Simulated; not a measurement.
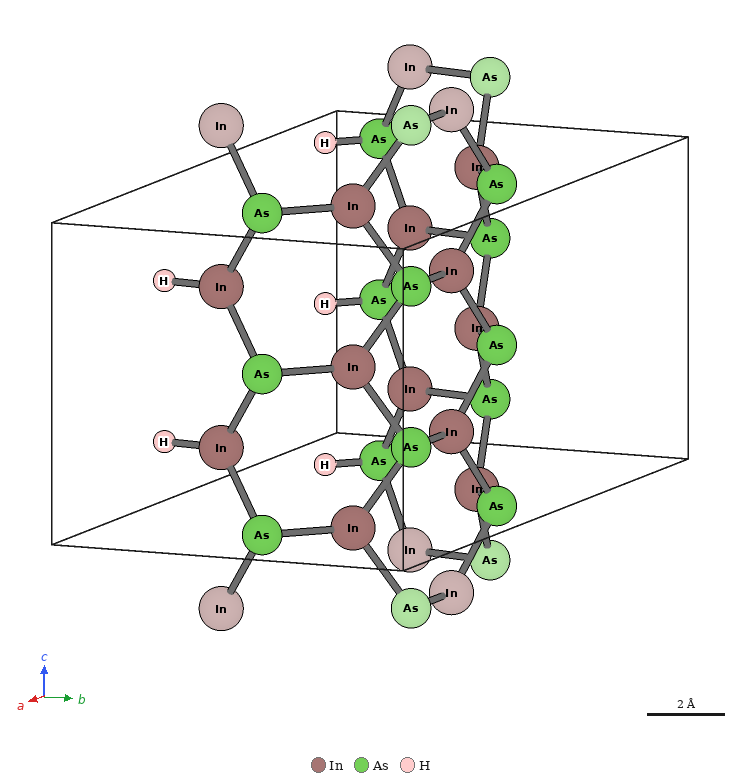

Fig. 1: The structure (ball-and-stick view of the 1 × 2 repeat of the cell, with the vacuum cut short, seen slightly off an axis; neighbours outside the cell are drawn fainter). An atom can appear more than once, as a periodic image.

## Single-point calculation, with input and output: In$_{5}$As$_{5}$H$_{2}$ (part 1 of 2)

In$_{5}$As$_{5}$H$_{2}$ (12 atoms in the cell), computed with DFT, PBE, plane waves, PAW, spin-polarised.

**Log**
```
Engine: dft, x86_64-unknown-linux-gnu
Pseudopotentials: kind: paw
Pseudopotential: In, paw, valence charge 13, recommended cutoff 420 eV (normal), In.paw
Pseudopotential: As, paw, valence charge 15, recommended cutoff 420 eV (normal), As.paw
Pseudopotential: H, paw, valence charge 1, recommended cutoff 420 eV (normal), H.paw
Functional definition: PBE
  parameter kappa = 0.804
  parameter beta = 0.06672455060314922
  exchange = pbe_x(kappa = kappa, mu = beta*pi^2/3)
  correlation = pbe_c(beta = beta)
Crystal: 12 atoms, lattice volume = 1215.453 Å³
Basis set: ecut = 420 eV, 23693 PW (Γ), exchange–correlation on 384×144×60 points (8 copies of the dense FFT grid, shifted against one another)
Bands: 98, of which v1, the nominal top of the filled ones, is band 71 counted from 1 (70 counted from 0)
Symmetry: 2 space group operations
Space group: Pm (ITA 6), of the structure as read, at distance tolerance 1.1e-4 Å
Magnetic group: BNS 6.18 (UNI 25), of the structure as read, at distance tolerance 1.1e-4 Å
k-points: 7 of 13
Non-local potential: In, projectors of the file, l = 0: 2, l = 1: 2, l = 2: 2, l = 3: 2
Non-local potential: As, projectors of the file, l = 0: 2, l = 1: 2, l = 2: 3, l = 3: 1
Non-local potential: H, projectors of the file, l = 0: 2, l = 1: 1
PAW form: soft (Blöchl's): semilocal exchange-correlation on the pseudo side does not see the compensation charge
PAW one-centre angular grid: In, 590 points (default); XC on 64 Gauss nodes
PAW one-centre angular grid: As, 590 points (default); XC on 64 Gauss nodes
PAW one-centre angular grid: H, 110 points (default); XC on 64 Gauss nodes
Initial density: superposition of atomic densities (neutral atoms: chi_scale 0, normalization atom)
Starting moments: Σ|m| = 21 μB on 12 of 12 sites
Initial wavefunctions: pseudopotential atomic-orbital guess
Functional: x = pbe(κ = 0.804, μ = 0.2195149727645171), c = pbe(β = 0.06672455060314922)
SCF iter   1: F=—  HF=-52294.884177 eV  |F-HF|=—  |Δ(HF+E_count)|=         —  Δρ=5.89e-2 (↑5.78e-2 ↓5.89e-2)  dr2=8.83e0  dr2_m=3.70e1  M=0.000 μB ∫|m|=1.361 μB  β_m=0.30  ethr=3.10e-3  ⟨swp⟩=8.6  Hψ=6356  notcnv=0  defer=8
preconditioner: auto → Resta (q_TF=auto, 1.908 Å⁻¹)  ε∞=1.5  [insulator: Δε(μ)=1.038 eV  Ē_g=13.995 eV  σ=0.050 eV  W_gap=1.00  n_scr=140 (ndim 8)  ℏωp=10.2 eV  f_vac=0.646  D(μ)=0.00/eV (n_scr^D=0)  ε∞_Penn≈1.5  vacuum switching on, ρ_ref=1.4e-2 e/Å³]
spin=Collinear: Resta preconditioning applied to the charge; magnetization (m = ρ↑ − ρ↓) channel mixes plain (no charge-response kernel on spin).
SCF iter   2: F=—  HF=-52296.877241 eV  |F-HF|=—  |Δ(HF+E_count)|=    1.99e0  Δρ=4.14e-2 (↑4.06e-2 ↓4.14e-2)  dr2=2.28e0  dr2_m=1.84e1  M=0.000 μB ∫|m|=0.979 μB  β_m=0.30  ethr=3.10e-3  ⟨swp⟩=3.0  Hψ=2144  notcnv=0  defer=213
SCF iter   3: F=—  HF=-52298.201914 eV  |F-HF|=—  |Δ(HF+E_count)|=    1.32e0  Δρ=2.90e-2 (↑2.84e-2 ↓2.90e-2)  dr2=4.26e-1  dr2_m=9.10e0  M=0.000 μB ∫|m|=0.738 μB  β_m=0.30  ethr=1.60e-3  ⟨swp⟩=3.3  Hψ=1632  notcnv=0  defer=213
SCF iter   4: F=—  HF=-52299.039000 eV  |F-HF|=—  |Δ(HF+E_count)|=   8.37e-1  Δρ=2.03e-2 (↑2.00e-2 ↓2.03e-2)  dr2=6.08e-2  dr2_m=4.51e0  M=0.000 μB ∫|m|=0.571 μB  β_m=0.30  ethr=3.00e-4  ⟨swp⟩=3.3  Hψ=1954  notcnv=0  defer=210
SCF iter   5: F=—  HF=-52299.491666 eV  |F-HF|=—  |Δ(HF+E_count)|=   4.53e-1  Δρ=1.43e-2 (↑1.41e-2 ↓1.43e-2)  dr2=1.18e-2  dr2_m=2.24e0  M=0.000 μB ∫|m|=0.448 μB  β_m=0.30  ethr=4.28e-5  ⟨swp⟩=2.1  Hψ=2019  notcnv=0  defer=210
SCF iter   6: F=—  HF=-52299.725189 eV  |F-HF|=—  |Δ(HF+E_count)|=   2.34e-1  Δρ=1.00e-2 (↑1.00e-2 ↓1.00e-2)  dr2=1.06e-3  dr2_m=1.12e0  M=0.000 μB ∫|m|=0.350 μB  β_m=0.30  ethr=8.34e-6  ⟨swp⟩=2.1  Hψ=2107  notcnv=0  defer=210
SCF iter   7: F=—  HF=-52299.845306 eV  |F-HF|=—  |Δ(HF+E_count)|=   1.20e-1  Δρ=7.06e-3 (↑7.06e-3 ↓7.06e-3)  dr2=2.47e-4  dr2_m=5.56e-1  M=0.000 μB ∫|m|=0.276 μB  β_m=0.30  ethr=7.47e-7  ⟨swp⟩=3.0  Hψ=2250  notcnv=0  defer=210
Mixer restart at iter 7: flushing history
spin-set hold released at iteration 7 (site moments contracting): the magnetisation degrees of freedom join the quasi-Newton model from the next iteration; the mixer history was flushed
SCF iter   8: F=—  HF=-52299.907965 eV  |F-HF|=—  |Δ(HF+E_count)|=   6.27e-2  Δρ=4.99e-3 (↑4.99e-3 ↓4.99e-3)  dr2=1.45e-4  dr2_m=2.78e-1  M=0.000 μB ∫|m|=0.218 μB  β_m=0.65  ethr=1.74e-7  ⟨swp⟩=3.0  Hψ=2395  notcnv=0  defer=210
SCF iter   9: F=—  HF=-52299.979714 eV  |F-HF|=—  |Δ(HF+E_count)|=   7.17e-2  Δρ=2.50e-4 (↑2.50e-4 ↓2.18e-4)  dr2=1.58e-4  dr2_m=6.05e-4  M=0.000 μB ∫|m|=0.048 μB  β_m=0.82  ethr=1.02e-7  ⟨swp⟩=4.8  Hψ=2966  notcnv=0  defer=210
SCF iter  10: F=—  HF=-52299.980876 eV  |F-HF|=—  |Δ(HF+E_count)|=   1.16e-3  Δρ=1.25e-4 (↑9.83e-5 ↓1.25e-4)  dr2=8.30e-4  dr2_m=1.18e-4  M=0.000 μB ∫|m|=0.022 μB  β_m=0.83  ethr=1.02e-7  ⟨swp⟩=3.1  Hψ=2254  notcnv=0  defer=210
SCF iter  11: F=—  HF=-52299.981069 eV  |F-HF|=—  |Δ(HF+E_count)|=   1.94e-4  Δρ=8.92e-5 (↑8.92e-5 ↓7.50e-5)  dr2=1.08e-3  dr2_m=4.96e-5  M=0.000 μB ∫|m|=0.014 μB  β_m=0.68  ethr=1.02e-7  ⟨swp⟩=3.1  Hψ=2165  notcnv=0  defer=210
SCF iter  12: F=—  HF=-52299.981007 eV  |F-HF|=—  |Δ(HF+E_count)|=   6.19e-5  Δρ=1.78e-5 (↑1.78e-5 ↓1.40e-5)  dr2=2.41e-5  dr2_m=1.74e-6  M=0.000 μB ∫|m|=0.003 μB  β_m=0.57  ethr=1.02e-7  ⟨swp⟩=2.4  Hψ=1841  notcnv=0  defer=210
SCF iter  13: F=—  HF=-52299.981119 eV  |F-HF|=—  |Δ(HF+E_count)|=   1.11e-4  Δρ=6.73e-6 (↑6.73e-6 ↓5.89e-6)  dr2=1.42e-6  dr2_m=3.92e-7  M=0.000 μB ∫|m|=0.001 μB  β_m=0.59  ethr=1.70e-8  ⟨swp⟩=2.6  Hψ=2026  notcnv=0  defer=210
SCF iter  14: F=—  HF=-52299.981120 eV  |F-HF|=—  |Δ(HF+E_count)|=   5.94e-7  Δρ=3.16e-6 (↑2.27e-6 ↓3.16e-6)  dr2=3.82e-7  dr2_m=6.87e-8  M=0.000 μB ∫|m|=0.001 μB  β_m=0.57  ethr=9.97e-10  ⟨swp⟩=2.1  Hψ=1634  notcnv=0  defer=210
SCF iter  15: F=—  HF=-52299.981120 eV  |F-HF|=—  |Δ(HF+E_count)|=   1.01e-7  Δρ=1.02e-6 (↑1.02e-6 ↓1.00e-6)  dr2=1.40e-7  dr2_m=7.54e-9  M=0.000 μB ∫|m|=0.000 μB  β_m=0.47  ethr=2.69e-10  ⟨swp⟩=2.1  Hψ=1527  notcnv=0  defer=210
SCF iter  16: F=—  HF=-52299.981120 eV  |F-HF|=—  |Δ(HF+E_count)|=   1.13e-8  Δρ=4.54e-7 (↑4.54e-7 ↓4.01e-7)  dr2=1.73e-9  dr2_m=1.94e-9  M=0.000 μB ∫|m|=0.000 μB  β_m=0.48  ethr=7.04e-11  ⟨swp⟩=16.0  Hψ=6302  notcnv=0
SCF iter  17: F=—  HF=-52299.981120 eV  |F-HF|=—  |Δ(HF+E_count)|=   3.49e-9  Δρ=2.54e-7 (↑2.33e-7 ↓2.54e-7)  dr2=2.34e-10  dr2_m=6.50e-10  M=0.000 μB ∫|m|=0.000 μB  β_m=0.58  ethr=1.22e-12  ⟨swp⟩=3.5  Hψ=2801  notcnv=0
SCF iter  18: F=—  HF=-52299.981120 eV  |F-HF|=—  |Δ(HF+E_count)|=   1.43e-9  Δρ=1.42e-7 (↑1.42e-7 ↓1.23e-7)  dr2=2.39e-10  dr2_m=1.86e-10  M=0.000 μB ∫|m|=0.000 μB  β_m=0.65  ethr=1.00e-12  ⟨swp⟩=3.2  Hψ=2687  notcnv=0
SCF iter  19: F=-52299.981120 eV  HF=-52299.981120 eV  |F-HF|=7.28e-12  |Δ(HF+E_count)|=  4.66e-10  Δρ=4.43e-8 (↑3.89e-8 ↓4.43e-8)  dr2=1.38e-10  dr2_m=1.33e-11  M=0.000 μB ∫|m|=0.000 μB  ethr=1.00e-12  ⟨swp⟩=2.5  Hψ=2536  notcnv=0
SCF 1 converged in 19 iterations: F = -52299.981120 eV  dr2 = 1.38e-10
  greatest PAW one-centre occupation: 0.999 electrons in one spin orbital (limit 2), on the As atom at site 5 (counted from 0), in its partial waves of l = 2
```

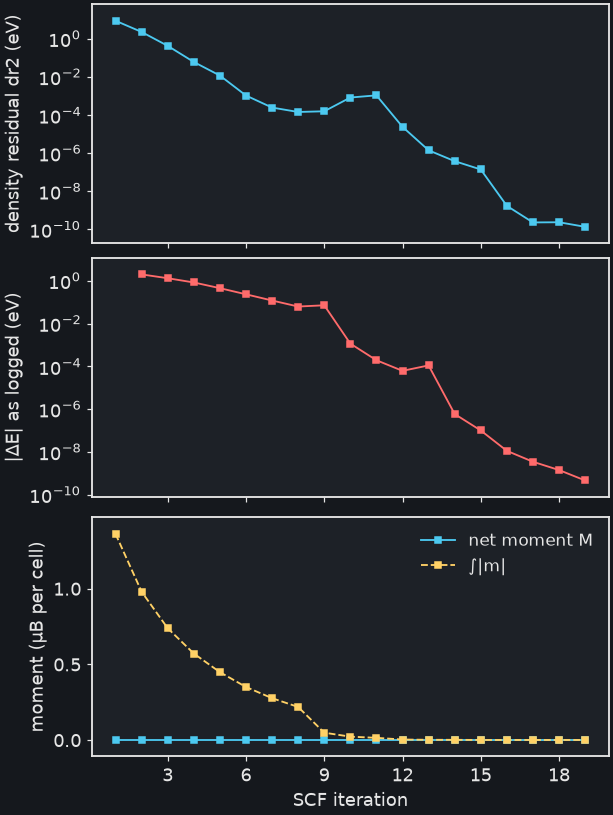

Fig. 2: Convergence of the self-consistent field: density residual dr2, size of the energy change and magnetic moment against the SCF iteration. The residual comes down, with one marked jump up, by a factor of about 5, at step 10. The net moment stays at 0.0 μB per cell, and ∫|m| falls to zero.

```
WARN: the starting moments were not kept: the SCF closed with an absolute magnetisation of 1.1e-5 μB, where they sum to 21 μB in size (12 sites). That is at most 0.1 of that sum. Measured as dr2_m measures the in/out step, that magnetisation stands 3.9e-12 eV from none, at or under the dr2_threshold of 1.0e-7 eV: it is no larger than a step whose dr2_m would equal this threshold. The system may hold no moment; this SCF shows only that its start led to no more than that. To try another start: raise the starting moments (crystal.atoms[].spin, magnetization.per_species, magnetization.initial_magnetization, or on a non-collinear deck that types none of these the spinor_matrix: blocks that start its atoms; where the total moment is fixed, keep their sum and leave initial_magnetization as it is; typed ones take the place of any that the run laid by itself, positive ones on a crystal's lanthanoids without a Hubbard term where scf.initial_density.shell_occupations: [] is typed) or, if the notice of its spin-set hold's release reads "site moments contracting" or "site moments show no strong build", lengthen the hold (scf.mixing.spin_hold: { on: { confirm: 4 } }). Each may lead to a state that holds a moment. A second SCF, from the converged charge density, with the starting moments and any scf.initial_density.shell_occupations laid on it anew, would have followed, and was not run: the deck does not ask for one (magnetization.retry_lost_moments is false, the default). To let it run, set magnetization.retry_lost_moments: true and run the deck again, where that key's refused combinations let it; where memory then withholds it, that run's warning says so.
SCF converged after 19 iterations
Magnetization: 0.0000 μB (71.0000 up, 71.0000 down)
Absolute magnetization: 0.0000 μB (∫|ρ↑−ρ↓|, with the PAW one-centre terms)
Spin contamination: 0.0000 ħ² per cell (⟨S²⟩ above its minimum at these occupations)
Per-site moments (μB) at R_I (Å): [(7.809643603004297e-8, 1.076613241665191), (7.836486836478795e-10, 1.0757105046005786), (9.366997381318948e-8, 1.0749964267252143), (1.4424652972081542e-7, 1.0750424045474634), (-1.1799295574598544e-7, 0.7181909636663049), (-6.955009152560194e-8, 0.6339408511883573), (1.0755032547236777e-7, 1.076613241665191), (-2.502200728705409e-7, 1.0757105046005786), (-1.0662475886610368e-7, 1.0749964267252143), (-1.8489287092328844e-6, 1.0750424045474634), (5.079256088753364e-7, 0.7181909636663049), (1.4441023287795796e-7, 0.6339408511883573)]
Free energy (F): -52299.981120 eV
Harris-Foulkes:  -52299.981120 eV  (|F-HF|=7.28e-12)
Internal energy: -52299.981120 eV  (E = F + TS)
E sigma→0 (E₀):  -52299.981120 eV
Fermi energy:    -1.377211 eV
```

Run time: the run behind this (12 atoms in its input) took 24 s on 4 threads of AMD EPYC 9R45 (Zen 5), with a peak memory of 3 GiB. Command: `dft run input.yaml --threads 4 --pin off --max-ram 11264MiB --backend cpu --events-out ev --progress --plain --runs-dir out`. The host was shared, so the time is rough. The program was a development build.
